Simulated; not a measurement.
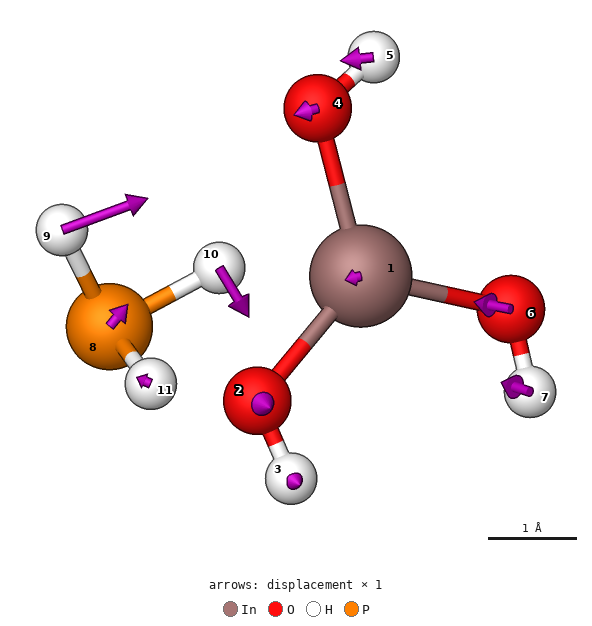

A relaxation of InPH6O3. The starting structure is drawn; purple arrows show the displacements, at their true length. The two geometries are superimposed by the best rigid fit.

Style: ball-and-stick. Shown at a tilt.

The run was meant to prepare an end point of a later path (reaction) calculation, from a guessed geometry; whether the relaxed structure still is that end point isn't judged here.

Level of theory: RKS B3LYP-D4/def2-SVP.

The input:
```yaml
crystal:
  periodic: [false, false, false]
  atoms:
    - { symbol: In, position_ang: [0.08229, -0.308998, 0.222472] }
    - { symbol: O, position_ang: [-0.256555, -0.294182, 2.192416] }
    - { symbol: H, position_ang: [-1.177788, -0.48174, 2.422928] }
    - { symbol: O, position_ang: [1.968451, -0.243128, -0.422445] }
    - { symbol: H, position_ang: [1.992586, -0.237027, -1.39074] }
    - { symbol: O, position_ang: [-1.367032, -0.472826, -1.161859] }
    - { symbol: H, position_ang: [-2.247057, -0.586306, -0.775508] }
    - { symbol: P, position_ang: [0.191995, 3.162931, 1.46399] }
    - { symbol: H, position_ang: [1.593133, 2.882217, 1.524261] }
    - { symbol: H, position_ang: [0.067941, 2.655343, 0.1252] }
    - { symbol: H, position_ang: [-0.156965, 1.914416, 2.059785] }
basis:
  gaussian: { orbitals: def2-SVP }
hamiltonian:
  xc: b3lyp
  dispersion: d4
relax:
  f_tol: 0.03
  max_steps: 50
output:
  orbitals: {}
```

Command:
```bash
dft run input.yaml --threads 4 --pin off --max-ram 5120MiB --backend cpu --events-out ev --progress --plain --runs-dir out
```

Question: Atoms of which element are displaced furthest, and by how much?

Answer: Hydrogen: up to 1.06 Å, against 0.54 Å for oxygen.

Question: What did the optimiser do to the structure, and how much energy did it gain?

Answer: The atom that moves furthest after the best rigid fit is H9 (1.06 Å). Largest moves by element: H 1.06 Å, O 0.54 Å, P 0.34 Å, In 0.20 Å. Near-neighbour distances that change, for instance: In1–P8 3.689 → 3.373 Å, In1–O2 1.999 → 2.006 Å, In1–O4 1.994 → 2.001 Å, P8–H10 1.437 → 1.432 Å. Bond angles that change, for instance: O2–In1–O6 123.8° → 125.8°. Over 11 geometry steps the energy falls by 2.15 kcal/mol. Largest force component: 0.28 eV/Å at the start, 0.015 eV/Å at the end. The forces were under the threshold at step 8 (counted from 0), but the run went on from there.

Limits of the set-up: the start holds two separate molecules, 2.2 Å apart at their closest, whose relative position is a soft coordinate.

The B3LYP-D4/def2-SVP relaxation behind this (11 atoms in its input) took 21 s of wall time on 4 threads of Arm Neoverse V2, with a peak memory of 0.31 GiB. The host was shared, so the time is rough. The program was a development build.
